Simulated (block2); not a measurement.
**HNC (hydrogen isocyanide) at DMRG/STO-3G**

Aim: the vertical ionisation energy of HNC (hydrogen isocyanide) at DMRG/STO-3G, from 2 runs. 

The results are computed with block2 0.5.4.

6 further runs of the same task are left out: 2 that didn't finish, 4 set aside as unsound or not needed.

**1. The structure to begin with**

HNC has 3 atoms, charge 0, and is taken as a singlet. As SMILES, `[C-]#[NH+]`. The shape is that of a GFN2-xTB optimisation.

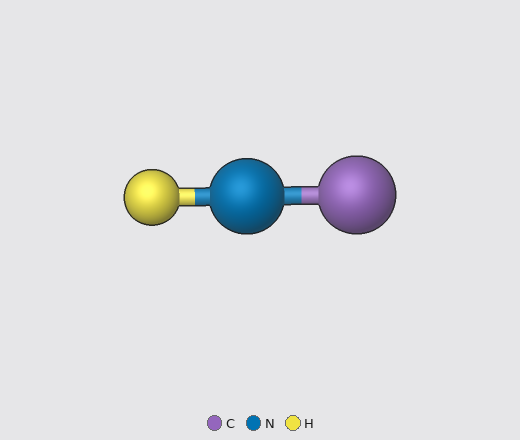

Viewed from a chosen angle; carbon purple, nitrogen blue, hydrogen yellow.

**2. A single-point energy at DMRG/STO-3G**

The input, job.py:

```python
import numpy as np
from pyscf import cc, dft, gto, mcscf, mp, scf
from pyblock2._pyscf.ao2mo import integrals as itg
from pyblock2.driver.core import DMRGDriver, SymmetryTypes

mol = gto.M(atom="""
C     -0.621730     0.881050    -0.240870
N      0.030280    -0.042450     0.011770
H      0.591450    -0.838600     0.229100
""", basis="sto-3g", verbose=3, max_memory=2000)
print("nao                            = %d" % (mol.nao))
mf = scf.RHF(mol)
mf.conv_tol = 1e-10
mf.max_cycle = 200
mf.kernel()
if not mf.converged:
    mf = mf.newton().run(mf.mo_coeff, mf.mo_occ)
print("E(SCF)                         = %.10f" % (mf.e_tot))
# single-reference ladder for comparison
ref = mf
pt = mp.MP2(ref, frozen=2).run()
mycc = cc.CCSD(ref, frozen=2)
mycc.max_cycle = 150
mycc.kernel()
print("E(MP2)                         = %.10f" % (pt.e_tot))
if mycc.converged:
    print(f"E(CCSD)                        = {mycc.e_tot:.10f}")
    print("CCSD(T) total energy           = %.10f" % (mycc.e_tot + mycc.ccsd_t()))
    print(f"T1 diagnostic                  = {mycc.get_t1_diagnostic():.4f}")
# a few density functionals on the same geometry and basis
ks = dft.RKS(mol, xc="camb3lyp").set(conv_tol=1e-9, verbose=3).run()
if ks.converged:
    print(f"E(CAM-B3LYP)                   = {ks.e_tot:.8f}")
ks = dft.RKS(mol, xc="wb97x").set(conv_tol=1e-9, verbose=3).run()
if ks.converged:
    print("E(wB97X)                       = %.8f" % (ks.e_tot))
ks = dft.RKS(mol, xc="pbe").set(conv_tol=1e-9, verbose=3).run()
if ks.converged:
    print(f"E(PBE)                         = {ks.e_tot:.8f}")
# rotate to MP2 natural orbitals
occ_no, mo = mcscf.addons.make_natural_orbitals(mp.MP2(mf, frozen=2).run())
mf.mo_coeff = mo
ncas, n_elec, spin, ecore, h1e, g2e, orb_sym = itg.get_rhf_integrals(mf, ncore=2, ncas=9, pg_symm=False, g2e_symm=1)
dmrg = DMRGDriver(scratch="./tmp", symm_type=SymmetryTypes.SU2, stack_mem=1500 << 20, n_threads=1)
# order the orbitals along the chain
idx = dmrg.orbital_reordering(h1e, g2e, method="gaopt")
print("orbital order:", idx.tolist())
h1e = h1e[np.ix_(idx, idx)]
g2e = g2e[np.ix_(idx, idx, idx, idx)]
orb_sym = np.array(orb_sym)[idx]
dmrg.initialize_system(n_sites=ncas, n_elec=n_elec, spin=spin, orb_sym=orb_sym)
mpo = dmrg.get_qc_mpo(h1e=h1e, g2e=g2e, ecore=ecore, iprint=0)
occs = np.array([1.8] * 5 + [0.2] * 4)[idx]
psi = dmrg.get_random_mps(tag="GS", bond_dim=75, nroots=1, occs=occs)
bond_dims = [75] * 4 + [100] * 2
noises = [0.0001] * 4 + [1e-05] * 2 + [0]
thrds = [1e-07] * 6
e = dmrg.dmrg(mpo, psi, n_sweeps=12, tol=1e-07, bond_dims=bond_dims, noises=noises, thrds=thrds, iprint=1)
ms, dws, es = dmrg.get_dmrg_results()
print("discarded weight               = %.3e" % (dws[-1]))
print("final energy                   = %.10f" % (e))
dm1 = dmrg.get_1pdm(psi)
print("occupation numbers             =", np.round(np.linalg.eigvalsh(dm1)[::-1], 5).tolist())
c_act = mf.mo_coeff[:, 2:11][:, idx]
dm_ao = c_act @ dm1 @ c_act.T + 2 * mf.mo_coeff[:, :2] @ mf.mo_coeff[:, :2].T
print("dipole / D                     =", np.round(scf.hf.dip_moment(mol, dm_ao, verbose=0), 4).tolist())
print("largest bipartite entropy      = %.4f" % (max(dmrg.get_bipartite_entanglement(psi))))
csf, coef = dmrg.get_csf_coefficients(psi, cutoff=0.08, iprint=1)
print(f"c0^2                           = {np.max(np.abs(coef)) ** 2:.4f}")
# exact diagonalisation in the same space
ci = mcscf.CASCI(mf, 9, (5, 5))
ci.fix_spin_(ss=0)
ci.fcisolver.conv_tol = 1e-10
ci.fcisolver.max_cycle = 200
ci.kernel()
print(f"FCI energy                     = {ci.e_tot:.10f}")
```

On the command line:

```sh
$ python job.py
```

The program printed:

```text
nao                            = 11
converged SCF energy = -91.6438511338495
E(SCF)                         = -91.6438511338
E(RMP2) = -91.7691448430327  E_corr = -0.125293709183133
E(SCS-RMP2) = -91.7696861551911  E_corr = -0.125835021341531
E(CCSD) = -91.78060216134  E_corr = -0.1367510274904754
E(MP2)                         = -91.7691448430
E(CCSD)                        = -91.7806021613
CCSD(T) correction = -0.0053218384556506
CCSD(T) total energy           = -91.7859239998
T1 diagnostic                  = 0.0196
converged SCF energy = -92.1075983822093
E(CAM-B3LYP)                   = -92.10759838
converged SCF energy = -92.1509716986341
E(wB97X)                       = -92.15097170
converged SCF energy = -92.0488547450005
E(PBE)                         = -92.04885475
E(RMP2) = -91.7691448430327  E_corr = -0.125293709183133
E(SCS-RMP2) = -91.7696861551911  E_corr = -0.125835021341531
orbital order: [5, 4, 2, 0, 1, 7, 8, 3, 6]

Sweep =    0 | Direction =  forward | Bond dimension =   75 | Noise =  1.00e-04 | Dav threshold =  1.00e-07
Time elapsed =      0.518 | E =     -91.7693341445 | DW = 3.08264e-10

Sweep =    1 | Direction = backward | Bond dimension =   75 | Noise =  1.00e-04 | Dav threshold =  1.00e-07
Time elapsed =      1.852 | E =     -91.7863235737 | DE = -1.70e-02 | DW = 1.29145e-07

Sweep =    2 | Direction =  forward | Bond dimension =   75 | Noise =  1.00e-04 | Dav threshold =  1.00e-07
Time elapsed =      3.205 | E =     -91.7868473118 | DE = -5.24e-04 | DW = 5.72040e-07

Sweep =    3 | Direction = backward | Bond dimension =   75 | Noise =  1.00e-04 | Dav threshold =  1.00e-07
Time elapsed =      5.046 | E =     -91.7868912942 | DE = -4.40e-05 | DW = 5.19892e-07

Sweep =    4 | Direction =  forward | Bond dimension =  100 | Noise =  1.00e-05 | Dav threshold =  1.00e-07
Time elapsed =      6.569 | E =     -91.7868934088 | DE = -2.11e-06 | DW = 1.71611e-08

Sweep =    5 | Direction = backward | Bond dimension =  100 | Noise =  1.00e-05 | Dav threshold =  1.00e-07
Time elapsed =      8.127 | E =     -91.7868934988 | DE = -8.99e-08 | DW = 1.78520e-08

Sweep =    6 | Direction =  forward | Bond dimension =  100 | Noise =  0.00e+00 | Dav threshold =  1.00e-08
Time elapsed =      9.531 | E =     -91.7868935017 | DE = -2.92e-09 | DW = 4.43317e-18

discarded weight               = 4.433e-18
final energy                   = -91.7868935017
occupation numbers             = [1.98904, 1.97987, 1.96683, 1.94387, 1.94387, 0.06937, 0.06937, 0.02449, 0.01329]
dipole / D                     = [1.5671, -2.222, 0.607]
largest bipartite entropy      = 0.3234
mps center changed (temporarily)
DTRIE T =      0.001
Number of CSF =          4 (cutoff =      0.08)
Sum of weights of included CSF =    0.951659052365537

CSF          0 022220020  =    0.954926428082203
CSF          1 +-22200+-  =   -0.125108182503204
CSF          2 022220002  =   -0.109824140615747
CSF          3 202220020  =   -0.109823358737841
c0^2                           = 0.9119
CASCI E = -91.7868935020541  E(CI) = -28.3392011356911  S^2 = 0.0000000
FCI energy                     = -91.7868935021
```

It took 30 s on 1 thread of Intel Xeon at 2.50GHz (Skylake/Cascade Lake), shared host; peak memory 0.28 GiB.

**3. The doublet cation: a single-point energy at DMRG/STO-3G**

The input, block2_dmrg.py:

```python
import numpy as np
from pyscf import cc, dft, gto, mp, scf
from pyblock2._pyscf.ao2mo import integrals as itg
from pyblock2.driver.core import DMRGDriver, SymmetryTypes
from scipy.stats import linregress

mol = gto.M(atom="""
C     -1.17489942     1.66494320    -0.45517833
N      0.05722091    -0.08021887     0.02224208
H      1.11767852    -1.58472433     0.43293626
""", basis="sto-3g", unit="bohr", charge=1, spin=1, verbose=3, max_memory=2000)
print("basis functions          = %d" % (mol.nao))
mf = scf.UHF(mol)
mf.conv_tol = 1e-10
mf.max_cycle = 200
mf.kernel()
if not mf.converged:
    mf = mf.newton().run(mf.mo_coeff, mf.mo_occ)
for _ in range(5):
    mo, _, ok, _ = mf.stability(return_status=True)
    if ok:
        break
    mf.kernel(mf.make_rdm1(mo, mf.mo_occ))
print(f"E(SCF)                   = {mf.e_tot:.10f}")
print("reference S^2            = %.4f" % (mf.spin_square()[0]))
ref = mf
pt = mp.MP2(ref, frozen=2).run()
mycc = cc.CCSD(ref, frozen=2)
mycc.max_cycle = 150
mycc.kernel()
print(f"E(MP2)                   = {pt.e_tot:.10f}")
if mycc.converged:
    print("E(CCSD)                  = %.10f" % (mycc.e_tot))
    print(f"E(CCSD(T))               = {mycc.e_tot + mycc.ccsd_t():.10f}")
ks = dft.UKS(mol, xc="camb3lyp").set(conv_tol=1e-9, verbose=3).run(mf.make_rdm1())
if ks.converged:
    print(f"E(CAM-B3LYP)             = {ks.e_tot:.8f}")
ks = dft.UKS(mol, xc="wb97x").set(conv_tol=1e-9, verbose=3).run(mf.make_rdm1())
if ks.converged:
    print("E(wB97X)                 = %.8f" % (ks.e_tot))
ks = dft.UKS(mol, xc="pbe").set(conv_tol=1e-9, verbose=3).run(mf.make_rdm1())
if ks.converged:
    print(f"E(PBE)                   = {ks.e_tot:.8f}")
ncas, n_elec, spin, ecore, h1e, g2e, orb_sym = itg.get_uhf_integrals(mf, ncore=2, ncas=9, pg_symm=False, g2e_symm=8)
driver = DMRGDriver(scratch="./tmp", symm_type=SymmetryTypes.SZ, stack_mem=1500 << 20, n_threads=1)
driver.initialize_system(n_sites=ncas, n_elec=n_elec, spin=spin, orb_sym=orb_sym)
mpo = driver.get_qc_mpo(h1e=h1e, g2e=g2e, ecore=ecore, iprint=1)
ket = driver.get_random_mps(tag="GS", bond_dim=18, nroots=1)
bond_dims = [18] * 3 + [37] * 3 + [75] * 2 + [150] * 3
noises = [0.001] * 3 + [0.0001] * 3 + [0.0001] * 2 + [1e-05] * 3 + [0]
thrds = [1e-08] * 11
e = driver.dmrg(mpo, ket, n_sweeps=17, tol=1e-06, bond_dims=bond_dims, noises=noises, thrds=thrds, iprint=1)
ms, dws, es = driver.get_dmrg_results()
print("max discarded weight     = %.3e" % (dws[-1]))
print(f"total energy             = {e:.10f}")
dm1 = driver.get_1pdm(ket)
print("NOONs                    =", np.round(np.concatenate([np.linalg.eigvalsh(x)[::-1] for x in dm1]), 5).tolist())
print("orbital entropies        =", np.round(driver.get_orbital_entropies(ket, orb_type=1), 4).tolist())
print(f"largest bipartite entropy = {max(driver.get_bipartite_entanglement(ket)):.4f}")
ket = driver.adjust_mps(ket, dot=2)[0]
back = [90, 75, 60, 45]
driver.dmrg(mpo, ket, n_sweeps=4 * len(back), tol=0, bond_dims=[m for m in back for _ in range(4)], noises=[0] * (4 * len(back)), thrds=[1e-9] * (4 * len(back)), iprint=1)
ms, dws, es = driver.get_dmrg_results()
ms, dws, es = ms[3::4], dws[3::4], np.array(es)[3::4, 0]
fit = linregress(dws, es)
print("M values                 =", np.round(ms, 1).tolist())
print("DW(M)                    =", np.round(dws, 12).tolist())
print("energies at each M       =", np.round(es, 9).tolist())
print(f"extrapolated energy      = {fit.intercept:.8f}")
print("extrapolation error      = %.3e" % (abs(fit.intercept - es.min()) / 5))
```

On the command line:

```sh
$ python block2_dmrg.py
```

The program printed:

```text
basis functions          = 11

converged SCF energy = -91.3190323309902  <S^2> = 1.2160312  2S+1 = 2.4215955
<class 'pyscf.scf.uhf.UHF'> wavefunction is stable in the internal stability analysis
E(SCF)                   = -91.3190323310
reference S^2            = 1.2160
E(UMP2) = -91.413899305127  E_corr = -0.094866974136777
E(SCS-UMP2) = -91.4119831098776  E_corr = -0.0929507788873994
E(UCCSD) = -91.45696249244257  E_corr = -0.1379301614523555
E(MP2)                   = -91.4138993051
E(CCSD)                  = -91.4569624924
UCCSD(T) correction = -0.00145594802257945
E(CCSD(T))               = -91.4584184405
converged SCF energy = -91.7173527027486  <S^2> = 0.78790216  2S+1 = 2.0375497
E(CAM-B3LYP)             = -91.71735270
converged SCF energy = -91.7600131465395  <S^2> = 0.79908389  2S+1 = 2.0484959
E(wB97X)                 = -91.76001315
converged SCF energy = -91.6627429897857  <S^2> = 0.77745918  2S+1 = 2.0272732
E(PBE)                   = -91.66274299
integral symmetrize error =  0.0
integral cutoff error =  0.0
mpo terms =      10854

[... 63 lines left out ...]
max discarded weight     = 2.061e-05
total energy             = -91.4606057241
[... 16 lines left out ...]
Sweep =    4 | Direction =  forward | Bond dimension =   75 | Noise =  0.00e+00 | Dav threshold =  1.00e-09
Time elapsed =     11.071 | E =     -91.4594786196 | DE = 3.04e-04 | DW = 3.33889e-04

Sweep =    5 | Direction = backward | Bond dimension =   75 | Noise =  0.00e+00 | Dav threshold =  1.00e-09
Time elapsed =     13.313 | E =     -91.4592301066 | DE = 2.49e-04 | DW = 3.33702e-04

Sweep =    6 | Direction =  forward | Bond dimension =   75 | Noise =  0.00e+00 | Dav threshold =  1.00e-09
Time elapsed =     15.031 | E =     -91.4590331609 | DE = 1.97e-04 | DW = 2.75463e-04

Sweep =    7 | Direction = backward | Bond dimension =   75 | Noise =  0.00e+00 | Dav threshold =  1.00e-09
Time elapsed =     16.949 | E =     -91.4590332179 | DE = -5.70e-08 | DW = 2.75475e-04

Sweep =    8 | Direction =  forward | Bond dimension =   60 | Noise =  0.00e+00 | Dav threshold =  1.00e-09
Time elapsed =     18.279 | E =     -91.4584877602 | DE = 5.45e-04 | DW = 6.06421e-04

Sweep =    9 | Direction = backward | Bond dimension =   60 | Noise =  0.00e+00 | Dav threshold =  1.00e-09
Time elapsed =     20.052 | E =     -91.4579099613 | DE = 5.78e-04 | DW = 6.06488e-04

Sweep =   10 | Direction =  forward | Bond dimension =   60 | Noise =  0.00e+00 | Dav threshold =  1.00e-09
Time elapsed =     21.790 | E =     -91.4577685586 | DE = 1.41e-04 | DW = 5.28175e-04

Sweep =   11 | Direction = backward | Bond dimension =   60 | Noise =  0.00e+00 | Dav threshold =  1.00e-09
Time elapsed =     23.362 | E =     -91.4577685590 | DE = -4.70e-10 | DW = 5.28165e-04

Sweep =   12 | Direction =  forward | Bond dimension =   45 | Noise =  0.00e+00 | Dav threshold =  1.00e-09
Time elapsed =     24.649 | E =     -91.4570133542 | DE = 7.55e-04 | DW = 1.05029e-03

Sweep =   13 | Direction = backward | Bond dimension =   45 | Noise =  0.00e+00 | Dav threshold =  1.00e-09
Time elapsed =     26.617 | E =     -91.4555201480 | DE = 1.49e-03 | DW = 9.57191e-04

Sweep =   14 | Direction =  forward | Bond dimension =   45 | Noise =  0.00e+00 | Dav threshold =  1.00e-09
Time elapsed =     27.912 | E =     -91.4549044801 | DE = 6.16e-04 | DW = 7.22377e-04

Sweep =   15 | Direction = backward | Bond dimension =   45 | Noise =  0.00e+00 | Dav threshold =  1.00e-09
Time elapsed =     28.858 | E =     -91.4548963068 | DE = 8.17e-06 | DW = 7.19055e-04

M values                 = [90, 75, 60, 45]
DW(M)                    = [0.000150124108, 0.000275475168, 0.000528165344, 0.000719055367]
energies at each M       = [-91.459782511, -91.459033218, -91.457768559, -91.454896307]
extrapolated energy      = -91.46127115
extrapolation error      = 2.977e-04
```

It took 93 s on 1 thread of Intel Xeon at 2.50GHz (Skylake/Cascade Lake), shared host; peak memory 0.32 GiB.

**4. What came out**

At DMRG/STO-3G, 2 core orbitals frozen:

| quantity | value |
| --- | --- |
| run 1, DMRG/STO-3G: total energy | -91.78689 Eh |
| run 1, DMRG/STO-3G: dipole moment (of the density that the program reports) | 2.79 D |
| run 1, DMRG/STO-3G: T1 diagnostic of the CCSD step | 0.020 |
| doublet cation: total energy | -91.46061 Eh |
| vertical ionisation energy (to the doublet cation) | 8.879 eV |

The vertical ionisation energy comes to 8.88 eV (205 kcal/mol). In a minimal basis such a difference can be off by several eV, whatever the method.
